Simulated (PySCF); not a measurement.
## Run report: C3H5 (charge −1), single-point calculation

C3H5, charge −1, SMILES C=[C-]C, computed with MP2/aug-cc-pVDZ, RHF (PySCF 2.14.0).

The geometry: force field.

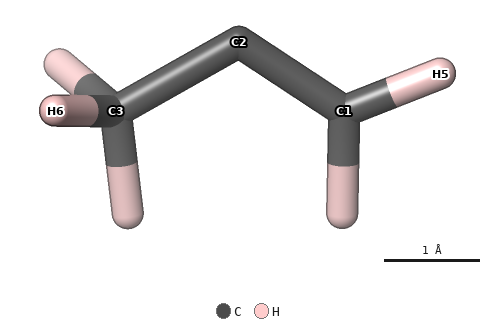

Fig. 1: The structure (stick view, seen at a tilt; atoms are numbered from 1 in the order of the input). Bond lengths as drawn: C–C 1.34 to 1.51 Å and C–H 1.09 to 1.12 Å.

The input (run.py)
```python
from pyscf import gto, scf, mp

system = gto.M(
    atom='''
C    1.342887   0.006801   0.228973
C    0.366558   0.641089  -0.433173
C   -1.022117   0.086666  -0.213275
H    1.155849  -0.867523   0.896303
H    2.394111   0.295908   0.166641
H   -1.694887   0.854516   0.192353
H   -1.478077  -0.225957  -1.162545
H   -1.062856  -0.792018   0.480918
''',
    verbose=4,
    spin=0,
    charge=-1,
    max_memory=7440,
    basis='aug-cc-pvdz',
)

myscf = scf.RHF(system)
myscf.conv_tol = 1e-09
myscf.kernel()

pt = mp.MP2(myscf).run()
e_final = pt.e_tot
print('Final energy', e_final)
```

Machine: 4 threads of Intel Xeon @ 2.50GHz (Skylake/Cascade Lake), 189 GiB of memory available, shared host.

Command:
```bash
OMP_NUM_THREADS=4 python run.py
```

What the program printed
```
PySCF version 2.14.0

[INPUT] num. atoms = 8
[INPUT] num. electrons = 24
[INPUT] charge = -1
[INPUT] spin (= nelec alpha-beta = 2S) = 0
[INPUT] symmetry False subgroup None
[INPUT] Mole.unit = angstrom
[INPUT] Symbol           X                Y                Z      unit          X                Y                Z       unit  Magmom
[INPUT]  1 C      1.342887000000   0.006801000000   0.228973000000 AA    2.537688646239   0.012852027373   0.432696259920 Bohr   0.0
[INPUT]  2 C      0.366558000000   0.641089000000  -0.433173000000 AA    0.692694228768   1.211482631471  -0.818578334556 Bohr   0.0
[INPUT]  3 C     -1.022117000000   0.086666000000  -0.213275000000 AA   -1.931521197262   0.163775004312  -0.403031339217 Bohr   0.0
[INPUT]  4 H      1.155849000000  -0.867523000000   0.896303000000 AA    2.184238051352  -1.639380876761   1.693767194626 Bohr   0.0
[INPUT]  5 H      2.394111000000   0.295908000000   0.166641000000 AA    4.524214101809   0.559185078068   0.314905851124 Bohr   0.0
[INPUT]  6 H     -1.694887000000   0.854516000000   0.192353000000 AA   -3.202872242086   1.614801209059   0.363494489238 Bohr   0.0
[INPUT]  7 H     -1.478077000000  -0.225957000000  -1.162545000000 AA   -2.793160721019  -0.426996845928  -2.196891657482 Bohr   0.0
[INPUT]  8 H     -1.062856000000  -0.792018000000   0.480918000000 AA   -2.008506749851  -1.496697105726   0.908803308374 Bohr   0.0

nuclear repulsion = 63.9439827840564
number of shells = 49
number of NR pGTOs = 160
number of NR cGTOs = 114
basis = aug-cc-pvdz
ecp = {}

******** <class 'pyscf.scf.hf.RHF'> ********
method = RHF
initial guess = minao
damping factor = 0
level_shift factor = 0
DIIS = <class 'pyscf.scf.diis.CDIIS'>
diis_start_cycle = 1
diis_space = 8
diis_damp = 0
SCF conv_tol = 1e-09
SCF conv_tol_grad = None
SCF max_cycles = 50
direct_scf = True
direct_scf_tol = 1e-13
Set gradient conv threshold to 3.16228e-05
Initial guess from minao.
init E= -116.641383786723
  HOMO = -0.165329118787305  LUMO = 0.0340673303725785  gap/eV = 5.42585
cycle= 1 E= -116.358788932976  delta_E= 0.283  |g|= 0.374  |ddm|= 3.63
  HOMO = 0.0106506979017977  LUMO = 0.152537698374216  gap/eV = 3.86094
cycle= 2 E= -116.401718070735  delta_E= -0.0429  |g|= 0.214  |ddm|= 1.57
  HOMO = -0.0717840435682575  LUMO = 0.152597815829158  gap/eV = 6.10574
cycle= 3 E= -116.415067861235  delta_E= -0.0133  |g|= 0.0494  |ddm|= 0.345
  HOMO = -0.0691242134965826  LUMO = 0.152945077366988  gap/eV = 6.04281
cycle= 4 E= -116.416451446543  delta_E= -0.00138  |g|= 0.0143  |ddm|= 0.216
  HOMO = -0.0694075075658067  LUMO = 0.152472561310688  gap/eV = 6.03766
cycle= 5 E= -116.416556281715  delta_E= -0.000105  |g|= 0.00487  |ddm|= 0.0815
  HOMO = -0.069597780815529  LUMO = 0.152260353245058  gap/eV = 6.03707
cycle= 6 E= -116.416586437632  delta_E= -3.02e-05  |g|= 0.00172  |ddm|= 0.0725
  HOMO = -0.0700000474855105  LUMO = 0.152209045219364  gap/eV = 6.04662
cycle= 7 E= -116.41659008348  delta_E= -3.65e-06  |g|= 0.000331  |ddm|= 0.0339
  HOMO = -0.0700753910890985  LUMO = 0.152191423600662  gap/eV = 6.04819
cycle= 8 E= -116.416590234131  delta_E= -1.51e-07  |g|= 0.000115  |ddm|= 0.00405
  HOMO = -0.0700844064254058  LUMO = 0.152190949575262  gap/eV = 6.04842
cycle= 9 E= -116.416590252829  delta_E= -1.87e-08  |g|= 4.84e-05  |ddm|= 0.00104
  HOMO = -0.070088382350173  LUMO = 0.152190929298905  gap/eV = 6.04853
cycle= 10 E= -116.416590256259  delta_E= -3.43e-09  |g|= 1.45e-05  |ddm|= 0.00087
  HOMO = -0.0700892310647419  LUMO = 0.152191005935342  gap/eV = 6.04855
cycle= 11 E= -116.416590256642  delta_E= -3.83e-10  |g|= 4.15e-06  |ddm|= 0.000409
  HOMO = -0.0700890777947629  LUMO = 0.152191128779667  gap/eV = 6.04855
```

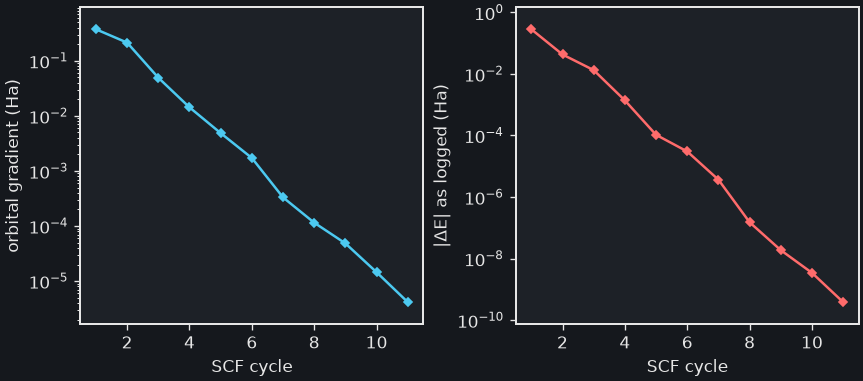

Fig. 2: Convergence of the self-consistent field: orbital gradient and size of the energy change against the SCF cycle. The residual falls at every step.

```
Extra cycle  E= -116.416590256664  delta_E= -2.22e-11  |g|= 1.94e-06  |ddm|= 6.99e-05
converged SCF energy = -116.416590256664

******** <class 'pyscf.mp.mp2.RMP2'> ********
nocc = 12, nmo = 114
E(RMP2) = -116.873651479346  E_corr = -0.457061222682059
E(SCS-RMP2) = -116.87047742326  E_corr = -0.453887166596008
E_corr(same-spin) = -0.109138039179765
E_corr(oppo-spin) = -0.347923183502294
Final energy -116.87365147934605
```

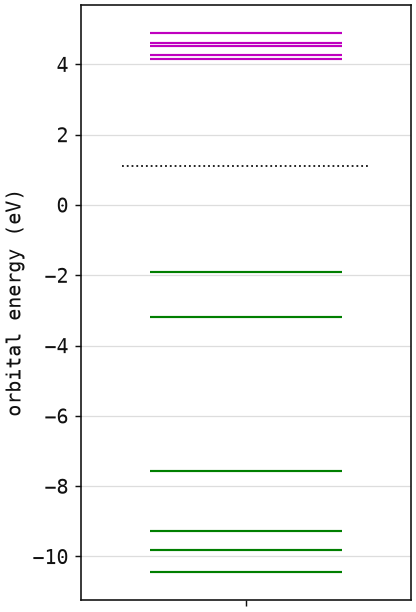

Fig. 3: Orbital energies near the frontier (SCF reference); the dotted line parts filled from empty levels, and levels within 0.02 eV of each other stand side by side. Highest filled −1.91 eV, lowest empty 4.14 eV, 6.05 eV apart.

Summary

```tsv
quantity	value
outcome	converged
total energy	−116.873651 hartree
SCF energy	−116.416590 hartree
correlation energy	−0.457061 hartree
basis functions	114
HOMO of the SCF reference	−1.91 eV
LUMO of the SCF reference	4.14 eV
wall time	3.9 s (CPU time 16 s)
peak memory	0.35 GiB
```

Notes

Further notes kept with the run: dipole of an ion depends on the origin.
